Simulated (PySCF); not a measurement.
# C$_{5}$H$_{5}$BrOSi: what the fields show

The calculation's input:

```
{"job": {"kind": "uv", "xc": "CAM-B3LYP", "basis": "def2-SVPD", "nstates": 8, "ntriplets": 3}, "charge": 0, "multiplicity": 1}
C      2.492885    -1.413226    -0.472648
C      1.804671    -0.703722     0.206034
C      0.969690     0.090143     1.034515
Br     0.513745    -0.917953     2.724858
C      0.994400     1.584206     1.086566
C     -0.060621     1.038403     0.537352
O     -1.221525     1.091082    -0.031603
Si    -2.339532    -0.107033    -0.285863
H      3.106271    -2.012177    -1.076348
H      1.545036     2.426220     1.422305
H     -3.213039     0.644040    -1.170854
H     -2.919483    -0.466390     1.003896
H     -1.676885    -1.253107    -0.903266
```

Run with:

```sh
OMP_NUM_THREADS=1 python probes_run.py task.json out
```

Geometry: GFN2-xTB.

Level of theory: CAM-B3LYP/def2-SVPD, SCF density, gas phase (PySCF).

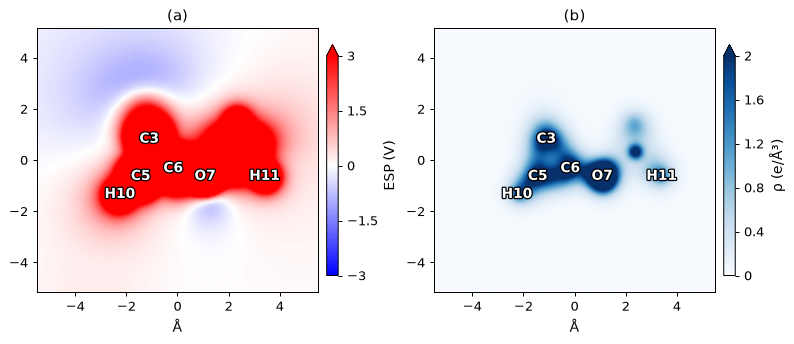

Figure 1. (a) electrostatic potential; (b) electron density on the plane of atoms C3, C5 and H10.

Read the bonding off the picture.

- The plane passes through C, O and H nuclei.
- C–O (1.29 Å): the density is about 2.6 e/Å³ at the midpoint.
- C–H (1.06 Å): ρ at the midpoint is about 2.1 e/Å³.
- C–C (1.31 Å): ρ at the midpoint is about 2.2 e/Å³.
- In this plane, outside the dense part of the molecule, the potential is most negative (−0.9 V) near C2, which lies off the plane.

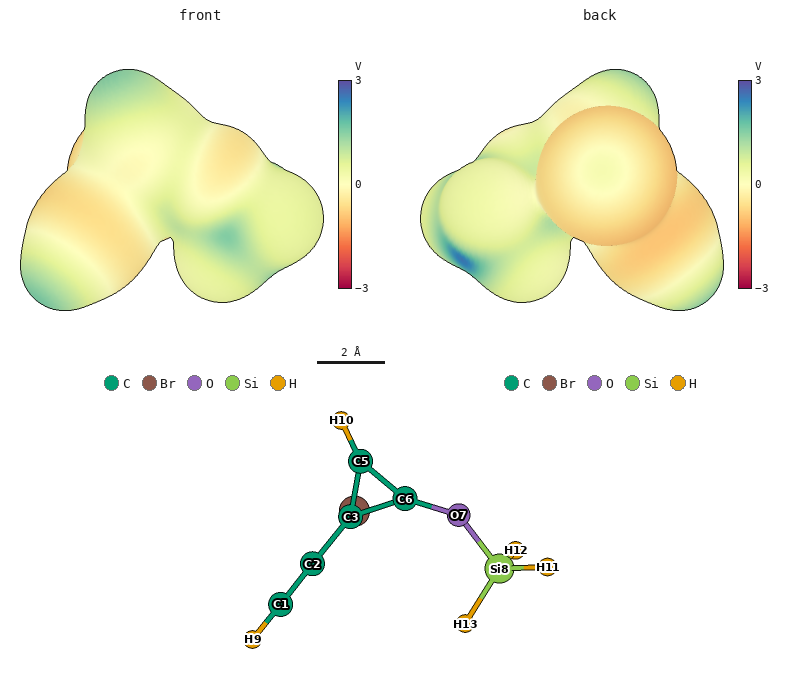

Figure 2. The molecular electrostatic potential painted on the density surface at 0.002 e/bohr³, seen from the front and from behind; red is negative and blue positive. The bare structure is drawn below in the same view.

Describe the electrostatic potential map.

The most negative region (about −0.9 V) lies over C1, C2 and Br4, the most positive (about +2.3 V) over Si8. Br4 shows a σ-hole: about +0.2 V at the tip opposite its bond, against about −0.7 V on its flanks.

What dipole moment does the calculation give?

Its dipole moment is 2.53 D.

Timing: the TDDFT CAM-B3LYP/def2-SVPD run behind this (13 atoms in its input) took 2.3 min on one thread of Arm Neoverse N1, with a peak memory of 1 GiB. The host was shared, so the time is rough.
